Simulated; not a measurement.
## Molecular dynamics of WH₅BrF₂ (part 1 of 3)

- system: WH₅BrF₂
- method: RKS CAM-B3LYP-D4/def2-SVP

It belongs to a series of runs on one base structure; here: dynamics from the highest image of the converged band. Figures and captions count atoms from 1; the log counts them from 0 in places.

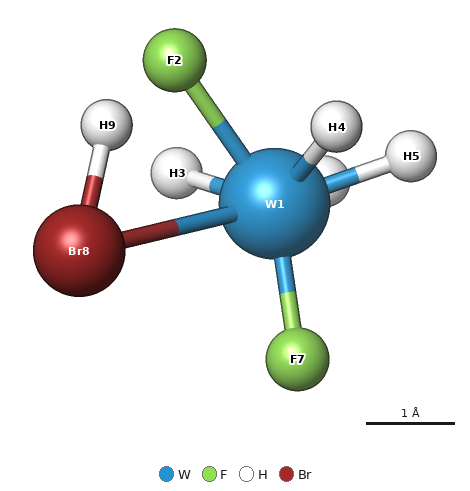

Figure 1. The starting structure (ball-and-stick view, seen at a tilt; atoms are numbered from 1 in the order of the input). Sticks mark near contacts. Bond lengths as drawn: Br–H 1.57 Å, Br–W 2.93 Å, F–W 1.82 to 2.07 Å and H–W 1.67 to 1.68 Å.

Results in brief:

- outcome: finished
- mean temperature over the second half: 656 K
- trajectory: 200 steps, 100 fs
- ensemble: nve
- temperature in the input: 300.0 K
- time step: 0.5 fs
- potential energy (last step): −77375.8668 eV
- mean-field energy (last step): −77375.6850 eV
- largest force (length of the vector) (last step): 2.798 eV/Å
- hardware: 4 threads of Arm Neoverse V2, 24 GiB of memory available, shared host
- wall time: 8.1 min (CPU time 30 min)
- peak memory: 0.36 GiB

Notes:

So short a trajectory is not equilibrated.

Input file:
```yaml
crystal:
  periodic: [false, false, false]
  atoms:
    - { symbol: W, position_ang: [0.115327, 0.123805, -0.045781] }
    - { symbol: F, position_ang: [0.360187, 0.372169, 1.99195] }
    - { symbol: H, position_ang: [1.142512, -1.042622, 0.59353] }
    - { symbol: H, position_ang: [-1.077762, 1.117551, 0.59702] }
    - { symbol: H, position_ang: [-1.480619, -0.312349, -0.296938] }
    - { symbol: H, position_ang: [-0.277487, -1.48307, -0.299237] }
    - { symbol: F, position_ang: [0.615598, 0.641333, -1.713006] }
    - { symbol: Br, position_ang: [2.082824, 2.142366, 0.740295] }
    - { symbol: H, position_ang: [1.266521, 1.302518, 1.792268] }
basis:
  gaussian: { orbitals: def2-SVP }
hamiltonian:
  xc: cam_b3lyp
  dispersion: d4
md:
  timestep: 0.5
  n_steps: 200
  ensemble: nve
  temperature: 300.0
  initial_velocities: maxwell_boltzmann
  seed: 7583
```

Launch command:
```bash
dft run input.yaml --threads 4 --pin off --max-ram 5120MiB --backend cpu --events-out ev --progress --plain --runs-dir out
```

Output:
```
Engine: dft, aarch64-unknown-linux-gnu
Functional definition: CAM-B3LYP
  parameter alpha = 0.19
  parameter beta = 0.46
  parameter omega = 0.33/bohr
  parameter ac = 0.81
  exchange = (1 - alpha - beta)*b88_x + beta*b88_x_sr(omega) + alpha*exact_x + beta*exact_x_lr(omega)
  correlation = (1 - ac)*vwn5_c + ac*lyp_c
1241 factors; integrals over basis functions are off by at most 3.5e-4 eV
335 factors; integrals over basis functions are off by at most 1.2e-6 eV
mean field evaluation 1: about -77372.0299 eV, gradient 4.2e1 eV
mean field evaluation 2: about -77365.9064 eV, gradient 7.5e1 eV
mean field evaluation 4: about -77375.1602 eV, gradient 2.7e0 eV
mean field evaluation 8: about -77375.2147 eV, gradient 5.3e-2 eV
mean field evaluation 16: about -77375.2147 eV, gradient 1.1e-4 eV
mean field -77375.21467820 eV, -2843.4866926197 hartree, gradient 4.4e-5 eV, S^2 0.000000; 0 other end points of the search recorded, 0 dependent functions left out
the calculation of the forces begins
reference -77375.21482773 eV, -2843.4866981147 hartree; 36, 36 occupied and 81, 81 virtual orbitals, 1241 factors
md step     0: t =     0.00 fs  T =   300.0 K  F+E_penalty+E_count = -77375.39626213 eV  E_kin = 0.271446 eV  conserved = -77375.12481613 eV  (32 SCF iters)
these checks for a lower state are left out or cut short: starts, cluster_reference, orbital_swaps, neighbouring_geometries, increment
1241 factors; integrals over basis functions are off by at most 3.4e-4 eV
335 factors; integrals over basis functions are off by at most 1.2e-6 eV
mean field -77375.21309628 eV, -2843.4866344850 hartree, gradient 1.3e-5 eV, S^2 0.000000; 0 other end points of the search recorded, 0 dependent functions left out
the calculation of the forces begins
reference -77375.21324589 eV, -2843.4866399832 hartree; 36, 36 occupied and 81, 81 virtual orbitals, 1241 factors
md step     1: t =     0.50 fs  T =   298.2 K  F+E_penalty+E_count = -77375.39467136 eV  E_kin = 0.269844 eV  conserved = -77375.12482743 eV  (41 SCF iters, 9 dispersion substeps)
[... from here on the SCF iterations and repeated set-up lines of each step are left out, up to the last step ...]
md step     2: t =     1.00 fs  T =   292.2 K  F+E_penalty+E_count = -77375.38917629 eV  E_kin = 0.264351 eV  conserved = -77375.12482502 eV  (41 SCF iters, 9 dispersion substeps)
md step     3: t =     1.50 fs  T =   281.9 K  F+E_penalty+E_count = -77375.37988934 eV  E_kin = 0.255083 eV  conserved = -77375.12480598 eV  (40 SCF iters, 9 dispersion substeps)
md step     4: t =     2.00 fs  T =   267.9 K  F+E_penalty+E_count = -77375.36718866 eV  E_kin = 0.242421 eV  conserved = -77375.12476809 eV  (41 SCF iters, 9 dispersion substeps)
md step     5: t =     2.50 fs  T =   250.9 K  F+E_penalty+E_count = -77375.35174599 eV  E_kin = 0.227035 eV  conserved = -77375.12471125 eV  (41 SCF iters, 9 dispersion substeps)
md step     6: t =     3.00 fs  T =   232.0 K  F+E_penalty+E_count = -77375.33452123 eV  E_kin = 0.209883 eV  conserved = -77375.12463860 eV  (41 SCF iters, 9 dispersion substeps)
md step     7: t =     3.50 fs  T =   212.4 K  F+E_penalty+E_count = -77375.31670730 eV  E_kin = 0.192150 eV  conserved = -77375.12455733 eV  (41 SCF iters, 9 dispersion substeps)
md step     8: t =     4.00 fs  T =   193.6 K  F+E_penalty+E_count = -77375.29961570 eV  E_kin = 0.175138 eV  conserved = -77375.12447806 eV  (40 SCF iters, 9 dispersion substeps)
md step     9: t =     4.50 fs  T =   176.9 K  F+E_penalty+E_count = -77375.28451146 eV  E_kin = 0.160098 eV  conserved = -77375.12441297 eV  (41 SCF iters, 9 dispersion substeps)
md step    10: t =     5.00 fs  T =   163.6 K  F+E_penalty+E_count = -77375.27242708 eV  E_kin = 0.148054 eV  conserved = -77375.12437268 eV  (41 SCF iters, 9 dispersion substeps)
md step    11: t =     5.50 fs  T =   154.3 K  F+E_penalty+E_count = -77375.26400140 eV  E_kin = 0.139638 eV  conserved = -77375.12436296 eV  (42 SCF iters, 9 dispersion substeps)
md step    12: t =     6.00 fs  T =   149.2 K  F+E_penalty+E_count = -77375.25939051 eV  E_kin = 0.135007 eV  conserved = -77375.12438316 eV  (41 SCF iters, 9 dispersion substeps)
md step    13: t =     6.50 fs  T =   147.9 K  F+E_penalty+E_count = -77375.25827689 eV  E_kin = 0.133851 eV  conserved = -77375.12442639 eV  (42 SCF iters, 9 dispersion substeps)
md step    14: t =     7.00 fs  T =   149.7 K  F+E_penalty+E_count = -77375.25997231 eV  E_kin = 0.135491 eV  conserved = -77375.12448151 eV  (42 SCF iters, 9 dispersion substeps)
md step    15: t =     7.50 fs  T =   153.7 K  F+E_penalty+E_count = -77375.26358128 eV  E_kin = 0.139044 eV  conserved = -77375.12453755 eV  (34 SCF iters, 9 dispersion substeps)
md step    16: t =     8.00 fs  T =   158.7 K  F+E_penalty+E_count = -77375.26817340 eV  E_kin = 0.143588 eV  conserved = -77375.12458510 eV  (41 SCF iters, 9 dispersion substeps)
md step    17: t =     8.50 fs  T =   163.9 K  F+E_penalty+E_count = -77375.27292703 eV  E_kin = 0.148308 eV  conserved = -77375.12461868 eV  (41 SCF iters, 9 dispersion substeps)
md step    18: t =     9.00 fs  T =   168.6 K  F+E_penalty+E_count = -77375.27721819 eV  E_kin = 0.152582 eV  conserved = -77375.12463648 eV  (41 SCF iters, 9 dispersion substeps)
md step    19: t =     9.50 fs  T =   172.4 K  F+E_penalty+E_count = -77375.28065458 eV  E_kin = 0.156015 eV  conserved = -77375.12463972 eV  (41 SCF iters, 9 dispersion substeps)
md step    20: t =    10.00 fs  T =   175.1 K  F+E_penalty+E_count = -77375.28306612 eV  E_kin = 0.158436 eV  conserved = -77375.12463062 eV  (41 SCF iters, 9 dispersion substeps)
md step    21: t =    10.50 fs  T =   176.7 K  F+E_penalty+E_count = -77375.28447313 eV  E_kin = 0.159860 eV  conserved = -77375.12461276 eV  (40 SCF iters, 9 dispersion substeps)
md step    22: t =    11.00 fs  T =   177.3 K  F+E_penalty+E_count = -77375.28504259 eV  E_kin = 0.160454 eV  conserved = -77375.12458813 eV  (40 SCF iters, 9 dispersion substeps)
md step    23: t =    11.50 fs  T =   177.4 K  F+E_penalty+E_count = -77375.28505170 eV  E_kin = 0.160492 eV  conserved = -77375.12455930 eV  (40 SCF iters, 9 dispersion substeps)
md step    24: t =    12.00 fs  T =   177.2 K  F+E_penalty+E_count = -77375.28485472 eV  E_kin = 0.160327 eV  conserved = -77375.12452805 eV  (40 SCF iters, 9 dispersion substeps)
md step    25: t =    12.50 fs  T =   177.2 K  F+E_penalty+E_count = -77375.28485901 eV  E_kin = 0.160364 eV  conserved = -77375.12449511 eV  (40 SCF iters, 9 dispersion substeps)
md step    26: t =    13.00 fs  T =   178.0 K  F+E_penalty+E_count = -77375.28550793 eV  E_kin = 0.161046 eV  conserved = -77375.12446180 eV  (40 SCF iters, 9 dispersion substeps)
md step    27: t =    13.50 fs  T =   180.0 K  F+E_penalty+E_count = -77375.28726326 eV  E_kin = 0.162834 eV  conserved = -77375.12442959 eV  (39 SCF iters, 9 dispersion substeps)
md step    28: t =    14.00 fs  T =   183.7 K  F+E_penalty+E_count = -77375.29058557 eV  E_kin = 0.166185 eV  conserved = -77375.12440043 eV  (40 SCF iters, 9 dispersion substeps)
md step    29: t =    14.50 fs  T =   189.6 K  F+E_penalty+E_count = -77375.29590622 eV  E_kin = 0.171529 eV  conserved = -77375.12437713 eV  (40 SCF iters, 9 dispersion substeps)
md step    30: t =    15.00 fs  T =   198.1 K  F+E_penalty+E_count = -77375.30358358 eV  E_kin = 0.179219 eV  conserved = -77375.12436479 eV  (39 SCF iters, 9 dispersion substeps)
md step    31: t =    15.50 fs  T =   209.4 K  F+E_penalty+E_count = -77375.31383162 eV  E_kin = 0.189460 eV  conserved = -77375.12437135 eV  (40 SCF iters, 9 dispersion substeps)
md step    32: t =    16.00 fs  T =   223.5 K  F+E_penalty+E_count = -77375.32660752 eV  E_kin = 0.202200 eV  conserved = -77375.12440758 eV  (35 SCF iters, 9 dispersion substeps)
md step    33: t =    16.50 fs  T =   239.8 K  F+E_penalty+E_count = -77375.34145171 eV  E_kin = 0.216960 eV  conserved = -77375.12449205 eV  (38 SCF iters, 9 dispersion substeps)
md step    34: t =    17.00 fs  T =   257.1 K  F+E_penalty+E_count = -77375.35726045 eV  E_kin = 0.232618 eV  conserved = -77375.12464273 eV  (38 SCF iters, 9 dispersion substeps)
md step    35: t =    17.50 fs  T =   273.2 K  F+E_penalty+E_count = -77375.37204420 eV  E_kin = 0.247169 eV  conserved = -77375.12487527 eV  (38 SCF iters, 9 dispersion substeps)
md step    36: t =    18.00 fs  T =   284.7 K  F+E_penalty+E_count = -77375.38276256 eV  E_kin = 0.257578 eV  conserved = -77375.12518452 eV  (38 SCF iters, 9 dispersion substeps)
md step    37: t =    18.50 fs  T =   287.3 K  F+E_penalty+E_count = -77375.38549511 eV  E_kin = 0.259978 eV  conserved = -77375.12551662 eV  (38 SCF iters, 9 dispersion substeps)
md step    38: t =    19.00 fs  T =   277.0 K  F+E_penalty+E_count = -77375.37635065 eV  E_kin = 0.250612 eV  conserved = -77375.12573850 eV  (39 SCF iters, 9 dispersion substeps)
md step    39: t =    19.50 fs  T =   251.8 K  F+E_penalty+E_count = -77375.35348107 eV  E_kin = 0.227829 eV  conserved = -77375.12565226 eV  (40 SCF iters, 9 dispersion substeps)
md step    40: t =    20.00 fs  T =   215.2 K  F+E_penalty+E_count = -77375.31986798 eV  E_kin = 0.194753 eV  conserved = -77375.12511507 eV  (41 SCF iters, 9 dispersion substeps)
md step    41: t =    20.50 fs  T =   177.7 K  F+E_penalty+E_count = -77375.28502523 eV  E_kin = 0.160769 eV  conserved = -77375.12425640 eV  (40 SCF iters, 9 dispersion substeps)
md step    42: t =    21.00 fs  T =   153.7 K  F+E_penalty+E_count = -77375.26262708 eV  E_kin = 0.139064 eV  conserved = -77375.12356295 eV  (42 SCF iters, 9 dispersion substeps)
md step    43: t =    21.50 fs  T =   154.4 K  F+E_penalty+E_count = -77375.26325082 eV  E_kin = 0.139700 eV  conserved = -77375.12355048 eV  (40 SCF iters, 9 dispersion substeps)
md step    44: t =    22.00 fs  T =   179.9 K  F+E_penalty+E_count = -77375.28705289 eV  E_kin = 0.162801 eV  conserved = -77375.12425150 eV  (41 SCF iters, 9 dispersion substeps)
md step    45: t =    22.50 fs  T =   219.0 K  F+E_penalty+E_count = -77375.32334476 eV  E_kin = 0.198170 eV  conserved = -77375.12517491 eV  (41 SCF iters, 9 dispersion substeps)
md step    46: t =    23.00 fs  T =   256.2 K  F+E_penalty+E_count = -77375.35759879 eV  E_kin = 0.231803 eV  conserved = -77375.12579620 eV  (40 SCF iters, 9 dispersion substeps)
md step    47: t =    23.50 fs  T =   279.9 K  F+E_penalty+E_count = -77375.37923076 eV  E_kin = 0.253293 eV  conserved = -77375.12593735 eV  (40 SCF iters, 9 dispersion substeps)
md step    48: t =    24.00 fs  T =   286.2 K  F+E_penalty+E_count = -77375.38466389 eV  E_kin = 0.258941 eV  conserved = -77375.12572261 eV  (39 SCF iters, 9 dispersion substeps)
md step    49: t =    24.50 fs  T =   276.9 K  F+E_penalty+E_count = -77375.37590234 eV  E_kin = 0.250543 eV  conserved = -77375.12535896 eV  (40 SCF iters, 9 dispersion substeps)
md step    50: t =    25.00 fs  T =   257.1 K  F+E_penalty+E_count = -77375.35760593 eV  E_kin = 0.232609 eV  conserved = -77375.12499704 eV  (35 SCF iters, 9 dispersion substeps)
md step    51: t =    25.50 fs  T =   232.2 K  F+E_penalty+E_count = -77375.33478639 eV  E_kin = 0.210080 eV  conserved = -77375.12470647 eV  (41 SCF iters, 9 dispersion substeps)
md step    52: t =    26.00 fs  T =   206.8 K  F+E_penalty+E_count = -77375.31163923 eV  E_kin = 0.187137 eV  conserved = -77375.12450176 eV  (41 SCF iters, 9 dispersion substeps)
md step    53: t =    26.50 fs  T =   184.4 K  F+E_penalty+E_count = -77375.29121010 eV  E_kin = 0.166838 eV  conserved = -77375.12437226 eV  (42 SCF iters, 9 dispersion substeps)
md step    54: t =    27.00 fs  T =   167.1 K  F+E_penalty+E_count = -77375.27547470 eV  E_kin = 0.151174 eV  conserved = -77375.12430038 eV  (41 SCF iters, 9 dispersion substeps)
md step    55: t =    27.50 fs  T =   156.1 K  F+E_penalty+E_count = -77375.26555380 eV  E_kin = 0.141283 eV  conserved = -77375.12427045 eV  (42 SCF iters, 9 dispersion substeps)
md step    56: t =    28.00 fs  T =   152.1 K  F+E_penalty+E_count = -77375.26192586 eV  E_kin = 0.137655 eV  conserved = -77375.12427075 eV  (41 SCF iters, 9 dispersion substeps)
md step    57: t =    28.50 fs  T =   155.1 K  F+E_penalty+E_count = -77375.26459157 eV  E_kin = 0.140298 eV  conserved = -77375.12429399 eV  (41 SCF iters, 9 dispersion substeps)
md step    58: t =    29.00 fs  T =   164.5 K  F+E_penalty+E_count = -77375.27318074 eV  E_kin = 0.148844 eV  conserved = -77375.12433674 eV  (42 SCF iters, 9 dispersion substeps)
md step    59: t =    29.50 fs  T =   179.7 K  F+E_penalty+E_count = -77375.28700612 eV  E_kin = 0.162607 eV  conserved = -77375.12439902 eV  (41 SCF iters, 9 dispersion substeps)
md step    60: t =    30.00 fs  T =   199.6 K  F+E_penalty+E_count = -77375.30506985 eV  E_kin = 0.180586 eV  conserved = -77375.12448386 eV  (41 SCF iters, 9 dispersion substeps)
md step    61: t =    30.50 fs  T =   222.6 K  F+E_penalty+E_count = -77375.32602764 eV  E_kin = 0.201431 eV  conserved = -77375.12459700 eV  (40 SCF iters, 9 dispersion substeps)
md step    62: t =    31.00 fs  T =   246.9 K  F+E_penalty+E_count = -77375.34811907 eV  E_kin = 0.223374 eV  conserved = -77375.12474508 eV  (41 SCF iters, 9 dispersion substeps)
md step    63: t =    31.50 fs  T =   269.8 K  F+E_penalty+E_count = -77375.36909056 eV  E_kin = 0.244158 eV  conserved = -77375.12493273 eV  (40 SCF iters, 9 dispersion substeps)
md step    64: t =    32.00 fs  T =   288.5 K  F+E_penalty+E_count = -77375.38616842 eV  E_kin = 0.261015 eV  conserved = -77375.12515359 eV  (40 SCF iters, 9 dispersion substeps)
md step    65: t =    32.50 fs  T =   299.3 K  F+E_penalty+E_count = -77375.39620425 eV  E_kin = 0.270826 eV  conserved = -77375.12537836 eV  (41 SCF iters, 9 dispersion substeps)
md step    66: t =    33.00 fs  T =   299.1 K  F+E_penalty+E_count = -77375.39617011 eV  E_kin = 0.270628 eV  conserved = -77375.12554194 eV  (41 SCF iters, 9 dispersion substeps)
md step    67: t =    33.50 fs  T =   285.8 K  F+E_penalty+E_count = -77375.38417006 eV  E_kin = 0.258625 eV  conserved = -77375.12554499 eV  (40 SCF iters, 9 dispersion substeps)
md step    68: t =    34.00 fs  T =   260.4 K  F+E_penalty+E_count = -77375.36089365 eV  E_kin = 0.235599 eV  conserved = -77375.12529463 eV  (35 SCF iters, 9 dispersion substeps)
md step    69: t =    34.50 fs  T =   227.7 K  F+E_penalty+E_count = -77375.33086242 eV  E_kin = 0.206070 eV  conserved = -77375.12479264 eV  (41 SCF iters, 9 dispersion substeps)
md step    70: t =    35.00 fs  T =   196.7 K  F+E_penalty+E_count = -77375.30219497 eV  E_kin = 0.177981 eV  conserved = -77375.12421375 eV  (41 SCF iters, 9 dispersion substeps)
md step    71: t =    35.50 fs  T =   176.9 K  F+E_penalty+E_count = -77375.28387706 eV  E_kin = 0.160023 eV  conserved = -77375.12385402 eV  (41 SCF iters, 9 dispersion substeps)
md step    72: t =    36.00 fs  T =   174.1 K  F+E_penalty+E_count = -77375.28140884 eV  E_kin = 0.157490 eV  conserved = -77375.12391842 eV  (42 SCF iters, 9 dispersion substeps)
md step    73: t =    36.50 fs  T =   187.3 K  F+E_penalty+E_count = -77375.29384551 eV  E_kin = 0.169504 eV  conserved = -77375.12434176 eV  (42 SCF iters, 9 dispersion substeps)
md step    74: t =    37.00 fs  T =   209.8 K  F+E_penalty+E_count = -77375.31470131 eV  E_kin = 0.189847 eV  conserved = -77375.12485381 eV  (42 SCF iters, 9 dispersion substeps)
md step    75: t =    37.50 fs  T =   232.8 K  F+E_penalty+E_count = -77375.33584203 eV  E_kin = 0.210635 eV  conserved = -77375.12520731 eV  (42 SCF iters, 9 dispersion substeps)
md step    76: t =    38.00 fs  T =   249.7 K  F+E_penalty+E_count = -77375.35120735 eV  E_kin = 0.225889 eV  conserved = -77375.12531883 eV  (40 SCF iters, 9 dispersion substeps)
md step    77: t =    38.50 fs  T =   257.5 K  F+E_penalty+E_count = -77375.35826447 eV  E_kin = 0.233022 eV  conserved = -77375.12524212 eV  (40 SCF iters, 9 dispersion substeps)
md step    78: t =    39.00 fs  T =   256.8 K  F+E_penalty+E_count = -77375.35741242 eV  E_kin = 0.232338 eV  conserved = -77375.12507468 eV  (40 SCF iters, 9 dispersion substeps)
md step    79: t =    39.50 fs  T =   249.5 K  F+E_penalty+E_count = -77375.35061989 eV  E_kin = 0.225725 eV  conserved = -77375.12489449 eV  (38 SCF iters, 9 dispersion substeps)
md step    80: t =    40.00 fs  T =   238.2 K  F+E_penalty+E_count = -77375.34025925 eV  E_kin = 0.215518 eV  conserved = -77375.12474094 eV  (39 SCF iters, 9 dispersion substeps)
md step    81: t =    40.50 fs  T =   225.3 K  F+E_penalty+E_count = -77375.32845448 eV  E_kin = 0.203828 eV  conserved = -77375.12462611 eV  (40 SCF iters, 9 dispersion substeps)
md step    82: t =    41.00 fs  T =   212.5 K  F+E_penalty+E_count = -77375.31684901 eV  E_kin = 0.192303 eV  conserved = -77375.12454644 eV  (40 SCF iters, 9 dispersion substeps)
md step    83: t =    41.50 fs  T =   201.3 K  F+E_penalty+E_count = -77375.30661709 eV  E_kin = 0.182124 eV  conserved = -77375.12449290 eV  (40 SCF iters, 9 dispersion substeps)
md step    84: t =    42.00 fs  T =   192.4 K  F+E_penalty+E_count = -77375.29857214 eV  E_kin = 0.174116 eV  conserved = -77375.12445600 eV  (41 SCF iters, 9 dispersion substeps)
md step    85: t =    42.50 fs  T =   186.6 K  F+E_penalty+E_count = -77375.29329248 eV  E_kin = 0.168865 eV  conserved = -77375.12442794 eV  (42 SCF iters, 9 dispersion substeps)
md step    86: t =    43.00 fs  T =   184.4 K  F+E_penalty+E_count = -77375.29122903 eV  E_kin = 0.166826 eV  conserved = -77375.12440326 eV  (35 SCF iters, 9 dispersion substeps)
md step    87: t =    43.50 fs  T =   186.1 K  F+E_penalty+E_count = -77375.29278215 eV  E_kin = 0.168403 eV  conserved = -77375.12437901 eV  (42 SCF iters, 9 dispersion substeps)
md step    88: t =    44.00 fs  T =   192.3 K  F+E_penalty+E_count = -77375.29834248 eV  E_kin = 0.173987 eV  conserved = -77375.12435518 eV  (41 SCF iters, 9 dispersion substeps)
md step    89: t =    44.50 fs  T =   203.3 K  F+E_penalty+E_count = -77375.30828852 eV  E_kin = 0.183953 eV  conserved = -77375.12433561 eV  (40 SCF iters, 9 dispersion substeps)
md step    90: t =    45.00 fs  T =   219.5 K  F+E_penalty+E_count = -77375.32292788 eV  E_kin = 0.198598 eV  conserved = -77375.12432945 eV  (42 SCF iters, 9 dispersion substeps)
md step    91: t =    45.50 fs  T =   240.9 K  F+E_penalty+E_count = -77375.34236125 eV  E_kin = 0.218008 eV  conserved = -77375.12435313 eV  (39 SCF iters, 9 dispersion substeps)
md step    92: t =    46.00 fs  T =   267.2 K  F+E_penalty+E_count = -77375.36624366 eV  E_kin = 0.241811 eV  conserved = -77375.12443224 eV  (39 SCF iters, 9 dispersion substeps)
md step    93: t =    46.50 fs  T =   297.1 K  F+E_penalty+E_count = -77375.39342556 eV  E_kin = 0.268826 eV  conserved = -77375.12459975 eV  (40 SCF iters, 9 dispersion substeps)
md step    94: t =    47.00 fs  T =   327.8 K  F+E_penalty+E_count = -77375.42150584 eV  E_kin = 0.296619 eV  conserved = -77375.12488732 eV  (40 SCF iters, 9 dispersion substeps)
md step    95: t =    47.50 fs  T =   354.9 K  F+E_penalty+E_count = -77375.44645069 eV  E_kin = 0.321151 eV  conserved = -77375.12529934 eV  (40 SCF iters, 9 dispersion substeps)
md step    96: t =    48.00 fs  T =   372.4 K  F+E_penalty+E_count = -77375.46267892 eV  E_kin = 0.336915 eV  conserved = -77375.12576416 eV  (40 SCF iters, 9 dispersion substeps)
```
